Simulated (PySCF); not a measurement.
C4H9FN2Si

```yaml
atoms:
  - { symbol: C, position_ang: [1.7837, -3.4150, -0.1066] }
  - { symbol: C, position_ang: [1.4052, -2.0258, -0.2527] }
  - { symbol: C, position_ang: [1.1214, -0.8679, -0.3776] }
  - { symbol: C, position_ang: [0.7140, 0.5184, -0.5291] }
  - { symbol: N, position_ang: [-0.6070, 0.7407, 0.0288] }
  - { symbol: Si, position_ang: [-1.1557, 2.2680, 0.5603] }
  - { symbol: N, position_ang: [-2.6378, 1.9714, 1.3661] }
  - { symbol: F, position_ang: [0.0508, 2.8251, 1.4884] }
  - { symbol: H, position_ang: [2.7452, -3.4884, 0.4013] }
  - { symbol: H, position_ang: [1.0331, -3.9434, 0.4808] }
  - { symbol: H, position_ang: [1.8644, -3.8874, -1.0858] }
  - { symbol: H, position_ang: [0.7523, 0.7817, -1.5989] }
  - { symbol: H, position_ang: [1.4167, 1.1636, 0.0045] }
  - { symbol: H, position_ang: [-1.2861, 0.0945, -0.3425] }
  - { symbol: H, position_ang: [-1.3593, 3.3506, -0.3914] }
  - { symbol: H, position_ang: [-3.1324, 2.7537, 1.7577] }
  - { symbol: H, position_ang: [-2.7152, 1.1721, 1.9732] }
```

Geometry: GFN2-xTB.

The calculation used PySCF, PBE0/pcSseg-1, SCF density, gas phase, non-relativistic.

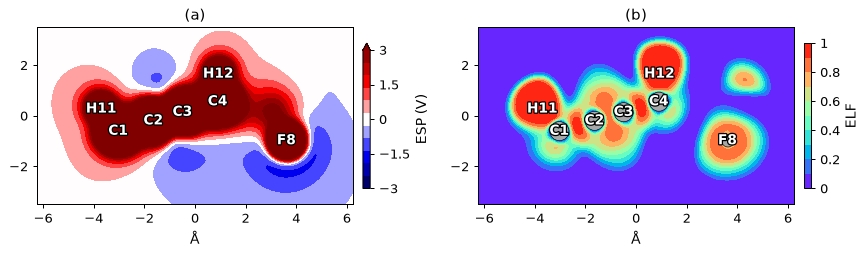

Figure 1. (a) molecular electrostatic potential; (b) ELF on the plane of atoms C2, C1 and H11. Grey discs cover the atomic cores in the ELF map.

**What do the fields say about this system?**

The plane passes through C, F and H nuclei.
C–C (1.20 Å): the ELF peaks at about 0.85 between the atoms: a multiple bond.
C–H (1.09 Å): the ELF climbs to about 1 towards the hydrogen, as it does in any bond to H (a covalent bond by its length).
The ELF also peaks beside F8, away from the bonds: lone-pair regions.
In this plane, outside the dense part of the molecule, the potential is most negative (−1.5 V) near F8.

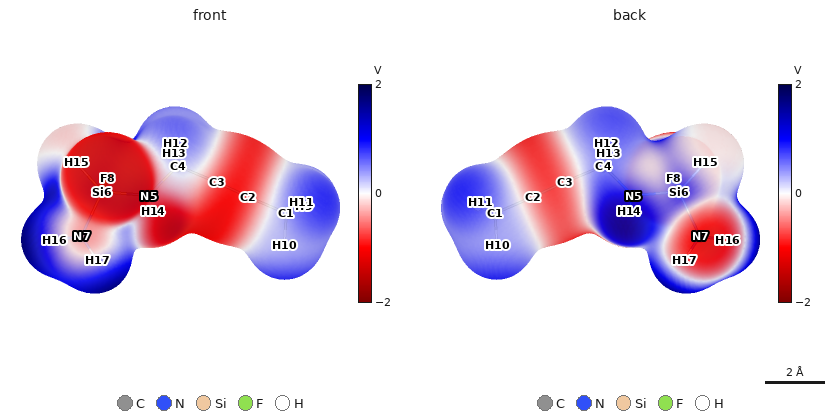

Figure 2. The molecular electrostatic potential painted on the density surface at 0.002 e/bohr³, seen from the front and from behind; red is negative and blue positive.

**Describe the electrostatic potential map.**

The most negative region (about −1.3 V) lies over N5 and F8, the most positive (about +1.7 V) over H16 and H17.

**How polar is the molecule by this calculation?**

Its dipole moment is 2.00 D.

Cost: the PBE0/pcSseg-1 NMR shielding run behind this (17 atoms in its input) took 68 s (wall time) on one thread of Arm Neoverse N1, with a peak memory of 0.84 GiB. The host was shared with other jobs, which can slow a run.
